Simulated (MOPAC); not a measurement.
## Run report: CH4FNOSn, energy and gradient calculation

System: CH4FNOSn, SMILES [F][SnH]1[NH]C[O]1.
Method: PM6-D3H4, closed shell, dispersion D3H4 (MOPAC 23.2.5).

The geometry comes from this level: GFN2-xTB.

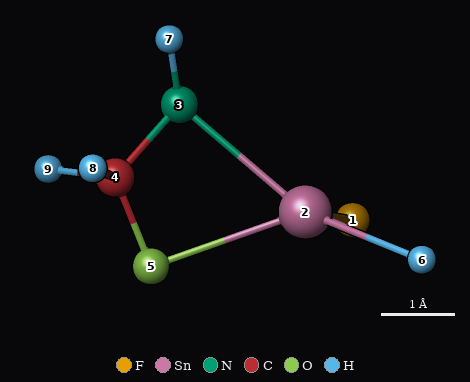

Figure 1. The structure (ball-and-stick view, seen at an oblique angle; atoms are numbered from 1 in the order of the input). Sticks mark near contacts.

Results in brief

```tsv
quantity	value
outcome	converged
total energy	−43.734603 hartree
dispersion energy	−0.000654 hartree
heat of formation	−8.27 kcal/mol
basis functions	24
largest force	3.870 eV/Å
HOMO	−8.58 eV
LUMO	−1.57 eV
dipole moment	7.04 D
hardware	1 thread of Intel Xeon (Granite Rapids), 192 GiB of memory available, shared host
peak memory	0.07 GiB
```

MOPAC's energies along a path are heats of formation.

Input file (input.mop)
```
PM6-D3H4 1SCF BONDS GRADIENTS DISP THREADS=1 AUX(PRECISION=6)
CH4FNOSn charge 0

F     -1.802650 1     2.289070 1    -0.344870 1
Sn    -0.074660 1     1.278630 1    -0.707090 1
N      0.102470 1    -0.087610 1     1.101530 1
C      0.067900 1    -1.214500 1     0.244240 1
O     -0.567470 1    -0.903560 1    -0.898950 1
H      0.967880 1     2.455730 1    -2.064980 1
H      0.831860 1    -0.155290 1     1.809200 1
H      1.045980 1    -1.711710 1     0.093000 1
H     -0.571310 1    -1.950760 1     0.767920 1
```

Command:
```bash
mopac input.mop
```

Output
```
MOPAC v23.2.5
PM6-D3H4 CALCULATION RESULTS

 *  PM6-D3H4   - CORRECT DISPERSION AND HYDROGEN BOND TERMS USING THE D3H4 METHOD
 *  1SCF       - DO 1 SCF AND THEN STOP
 *  THREADS=1  - MULTI-THREADING NOT USED
 *  AUX        - OUTPUT AUXILIARY INFORMATION
 *  GRADIENTS  - ALL GRADIENTS TO BE PRINTED
 *  DISP       - PRINT DISPERSION AND HYDROGEN BOND ENERGIES
 *  BONDS      - FINAL BOND-ORDER MATRIX TO BE PRINTED
PM6-D3H4 1SCF BONDS GRADIENTS DISP THREADS=1 AUX(PRECISION=6)
 CH4FNOSn charge 0

   ATOM   CHEMICAL          X               Y               Z
  NUMBER   SYMBOL      (ANGSTROMS)     (ANGSTROMS)     (ANGSTROMS)

     1       F         -1.80265000  *   2.28907000  *  -0.34487000  *
     2      Sn         -0.07466000  *   1.27863000  *  -0.70709000  *
     3       N          0.10247000  *  -0.08761000  *   1.10153000  *
     4       C          0.06790000  *  -1.21450000  *   0.24424000  *
     5       O         -0.56747000  *  -0.90356000  *  -0.89895000  *
     6       H          0.96788000  *   2.45573000  *  -2.06498000  *
     7       H          0.83186000  *  -0.15529000  *   1.80920000  *
     8       H          1.04598000  *  -1.71171000  *   0.09300000  *
     9       H         -0.57131000  *  -1.95076000  *   0.76792000  *

          CARTESIAN COORDINATES

    NO.       ATOM           X           Y           Z

     1         F         -1.8027      2.2891     -0.3449
     2        Sn         -0.0747      1.2786     -0.7071
     3         N          0.1025     -0.0876      1.1015
     4         C          0.0679     -1.2145      0.2442
     5         O         -0.5675     -0.9036     -0.8990
     6         H          0.9679      2.4557     -2.0650
     7         H          0.8319     -0.1553      1.8092
     8         H          1.0460     -1.7117      0.0930
     9         H         -0.5713     -1.9508      0.7679

           Empirical Formula: C H4 N O F Sn  =     9 atoms

      MOLECULAR POINT GROUP   :   C1

      RHF CALCULATION, NO. OF DOUBLY OCCUPIED LEVELS = 15

 -------------------------------------------------------------------------------
 PM6-D3H4 1SCF BONDS GRADIENTS DISP THREADS=1 AUX(PRECISION=6)
 CH4FNOSn charge 0

     1SCF WAS SPECIFIED, SO BFGS WAS NOT USED
     SCF FIELD WAS ACHIEVED

                              PM6-D3H4 CALCULATION

          FINAL HEAT OF FORMATION =         -8.27105 KCAL/MOL =     -34.60609 KJ/MOL

          TOTAL ENERGY            =     -27443.87770 KCAL/MOL = ELECTRONIC ENERGY + CORE-CORE REPULSION
          ENERGY OF ATOMS         =      27433.88601 KCAL/MOL
                              SUM =         -9.99169 KCAL/MOL
          DISPERSION ENERGY       =         -0.41056 KCAL/MOL
          H - H CORRECTION ENERGY =          2.13551 KCAL/MOL
          MM CORRECTION FOR >N-   =         -0.00432 KCAL/MOL
                              SUM =         -8.27105 KCAL/MOL = FINAL HEAT OF FORMATION

          TOTAL ENERGY            =      -1190.07917 EV
          ELECTRONIC ENERGY       =      -3181.78656 EV
          CORE-CORE REPULSION     =       1991.70739 EV
          COSMO AREA              =        127.05 SQUARE ANGSTROMS
          COSMO VOLUME            =        117.79 CUBIC ANGSTROMS

          GRADIENT NORM           =        180.89892          =       60.29964 PER ATOM
          IONIZATION POTENTIAL    =          8.580201 EV
          HOMO LUMO ENERGIES (EV) =         -8.580 -1.571
          NO. OF FILLED LEVELS    =         15
          MOLECULAR WEIGHT        =        183.7371         POINT GROUP:  C1

          MOLECULAR DIMENSIONS (Angstroms)

            Atom       Atom       Distance
            H     9    H     6     5.46000
            F     1    H     8     4.15624
            H     7    O     5     3.10108

          SCF CALCULATIONS        =          1

          WALL-CLOCK TIME         =      0.008 SECONDS
          COMPUTATION TIME        =      0.008 SECONDS

          LARGEST ATOMIC GRADIENTS

          Atom     Label                     Cartesian Gradients           Cartesian Coordinates       |Gradient|
                                           X          Y          Z        X          Y          Z

             6       H                  43.744     51.349    -58.446    0.96788    2.45573   -2.06498     89.253
             4       C                  -9.930     84.113    -26.328    0.06790   -1.21450    0.24424     88.695
             3       N                  -8.566    -84.586     -1.540    0.10247   -0.08761    1.10153     85.033
             5       O                   4.512    -62.873     56.614   -0.56747   -0.90356   -0.89895     84.726
             9       H                  18.183     20.902     -7.611   -0.57131   -1.95076    0.76792     28.731
             1       F                 -24.245      9.988      7.914   -1.80265    2.28907   -0.34487     27.390
             8       H                 -14.284      2.119     13.158    1.04598   -1.71171    0.09300     19.536
             7       H                  -2.507    -16.601      3.416    0.83186   -0.15529    1.80920     17.133
             2      Sn                  -6.908     -4.411     12.823   -0.07466    1.27863   -0.70709     15.218

       FINAL  POINT  AND  DERIVATIVES

   PARAMETER     ATOM    TYPE            VALUE        GRADIENT
      1          1  F    CARTESIAN X    -1.802650    -24.245233  KCAL/ANGSTROM
      2          1  F    CARTESIAN Y     2.289070      9.987859  KCAL/ANGSTROM
      3          1  F    CARTESIAN Z    -0.344870      7.913655  KCAL/ANGSTROM
      4          2 Sn    CARTESIAN X    -0.074660     -6.907642  KCAL/ANGSTROM
      5          2 Sn    CARTESIAN Y     1.278630     -4.411008  KCAL/ANGSTROM
      6          2 Sn    CARTESIAN Z    -0.707090     12.822666  KCAL/ANGSTROM
      7          3  N    CARTESIAN X     0.102470     -8.565894  KCAL/ANGSTROM
      8          3  N    CARTESIAN Y    -0.087610    -84.586252  KCAL/ANGSTROM
      9          3  N    CARTESIAN Z     1.101530     -1.540104  KCAL/ANGSTROM
     10          4  C    CARTESIAN X     0.067900     -9.930448  KCAL/ANGSTROM
     11          4  C    CARTESIAN Y    -1.214500     84.112956  KCAL/ANGSTROM
     12          4  C    CARTESIAN Z     0.244240    -26.327696  KCAL/ANGSTROM
     13          5  O    CARTESIAN X    -0.567470      4.512308  KCAL/ANGSTROM
     14          5  O    CARTESIAN Y    -0.903560    -62.872709  KCAL/ANGSTROM
     15          5  O    CARTESIAN Z    -0.898950     56.613609  KCAL/ANGSTROM
     16          6  H    CARTESIAN X     0.967880     43.743641  KCAL/ANGSTROM
     17          6  H    CARTESIAN Y     2.455730     51.349484  KCAL/ANGSTROM
     18          6  H    CARTESIAN Z    -2.064980    -58.445686  KCAL/ANGSTROM
     19          7  H    CARTESIAN X     0.831860     -2.506643  KCAL/ANGSTROM
     20          7  H    CARTESIAN Y    -0.155290    -16.601230  KCAL/ANGSTROM
     21          7  H    CARTESIAN Z     1.809200      3.416346  KCAL/ANGSTROM
     22          8  H    CARTESIAN X     1.045980    -14.283580  KCAL/ANGSTROM
     23          8  H    CARTESIAN Y    -1.711710      2.118989  KCAL/ANGSTROM
     24          8  H    CARTESIAN Z     0.093000     13.158347  KCAL/ANGSTROM
     25          9  H    CARTESIAN X    -0.571310     18.183490  KCAL/ANGSTROM
     26          9  H    CARTESIAN Y    -1.950760     20.901911  KCAL/ANGSTROM
     27          9  H    CARTESIAN Z     0.767920     -7.611136  KCAL/ANGSTROM

   ATOM   CHEMICAL          X               Y               Z
  NUMBER   SYMBOL      (ANGSTROMS)     (ANGSTROMS)     (ANGSTROMS)

     1       F         -1.80265000  *   2.28907000  *  -0.34487000  *
     2      Sn         -0.07466000  *   1.27863000  *  -0.70709000  *
     3       N          0.10247000  *  -0.08761000  *   1.10153000  *
     4       C          0.06790000  *  -1.21450000  *   0.24424000  *
     5       O         -0.56747000  *  -0.90356000  *  -0.89895000  *
     6       H          0.96788000  *   2.45573000  *  -2.06498000  *
     7       H          0.83186000  *  -0.15529000  *   1.80920000  *
     8       H          1.04598000  *  -1.71171000  *   0.09300000  *
     9       H         -0.57131000  *  -1.95076000  *   0.76792000  *

                             CARTESIAN COORDINATES

   1    F       -1.802650000     2.289070000    -0.344870000
   2   Sn       -0.074660000     1.278630000    -0.707090000
   3    N        0.102470000    -0.087610000     1.101530000
   4    C        0.067900000    -1.214500000     0.244240000
   5    O       -0.567470000    -0.903560000    -0.898950000
   6    H        0.967880000     2.455730000    -2.064980000
   7    H        0.831860000    -0.155290000     1.809200000
   8    H        1.045980000    -1.711710000     0.093000000
   9    H       -0.571310000    -1.950760000     0.767920000

           Empirical Formula: C H4 N O F Sn  =     9 atoms

      MOLECULAR POINT GROUP   :   C1

                  EIGENVALUES
 -37.39777 -30.94645 -27.23301 -21.67863 -17.49651 -16.06734 -14.89345 -14.65286
 -14.10707 -14.01178 -12.21855 -11.73566 -11.04923 -10.07086  -8.58020  -1.57066
   0.04259   1.26043   2.35455   4.22357   4.58158   5.45153   6.15084   6.77048

              NET ATOMIC CHARGES AND DIPOLE CONTRIBUTIONS

  ATOM NO.   TYPE          CHARGE      No. of ELECS.   s-Pop       p-Pop
    1          F          -0.529747        7.5297     1.98191     5.54783
    2         Sn           1.295506        2.7045     1.30167     1.40282
    3          N          -0.690304        5.6903     1.69955     3.99076
    4          C           0.134878        3.8651     1.05453     2.81060
    5          O          -0.668232        6.6682     1.87638     4.79185
    6          H           0.025132        0.9749     0.97487
    7          H           0.228358        0.7716     0.77164
    8          H           0.062100        0.9379     0.93790
    9          H           0.142308        0.8577     0.85769
 DIPOLE           X         Y         Z       TOTAL
 POINT-CHG.     6.599     2.818    -1.843     7.408
 HYBRID        -0.238    -0.288     0.188     0.418
 SUM            6.361     2.529    -1.656     7.043

          ATOMIC ORBITAL ELECTRON POPULATIONS

     Atom    s        px        py        pz
    1  F   1.98191   1.69144   1.88218   1.97422
    2 Sn   1.30167   0.43878   0.50402   0.46002
    3  N   1.69955   1.56297   1.16430   1.26349
    4  C   1.05453   1.02868   0.94044   0.84148
    5  O   1.87638   1.78338   1.52601   1.48245
    6  H   0.97487
    7  H   0.77164
    8  H   0.93790
    9  H   0.85769

          BONDING CONTRIBUTION OF EACH M.O.

  0.0878  1.4753  1.0911  1.3760  1.6508  1.4661  1.3733  1.3432  0.1789  0.1999
  1.5684  1.4152  1.4268  0.4865  1.0099 -2.4142 -0.9869 -1.2959 -1.6957 -1.9743
 -1.8820 -2.0328 -1.9621 -1.9051

            (VALENCIES)   BOND ORDERS

     1  F     (0.742)     2 Sn 0.669     6  H 0.036     3  N 0.019     5  O 0.013

     2 Sn     (2.932)     6  H 0.845     3  N 0.748     1  F 0.669     5  O 0.607     9  H 0.034     4  C 0.024

     3  N     (2.836)     4  C 0.972     7  H 0.917     2 Sn 0.748     5  O 0.090     6  H 0.071     1  F 0.019
                          8  H 0.015

     4  C     (3.907)     5  O 1.021     3  N 0.972     8  H 0.955     9  H 0.923     2 Sn 0.024

     5  O     (1.809)     4  C 1.021     2 Sn 0.607     3  N 0.090     6  H 0.032     8  H 0.021     7  H 0.019
                          1  F 0.013

     6  H     (0.999)     2 Sn 0.845     3  N 0.071     1  F 0.036     5  O 0.032

     7  H     (0.948)     3  N 0.917     5  O 0.019

     8  H     (0.996)     4  C 0.955     5  O 0.021     3  N 0.015

     9  H     (0.980)     4  C 0.923     2 Sn 0.034

 *                    *
 * JOB ENDED NORMALLY *
 *                    *

 TOTAL JOB TIME:             0.01 SECONDS

 == MOPAC DONE ==
```

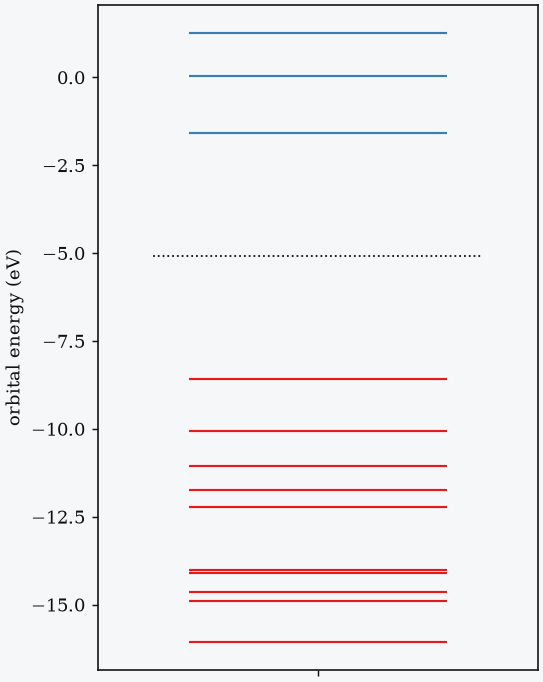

Figure 2. Orbital energies near the frontier; the dotted line parts filled from empty levels, and levels within 0.02 eV of each other stand side by side. Highest filled −8.58 eV, lowest empty −1.57 eV, 7.01 eV apart.
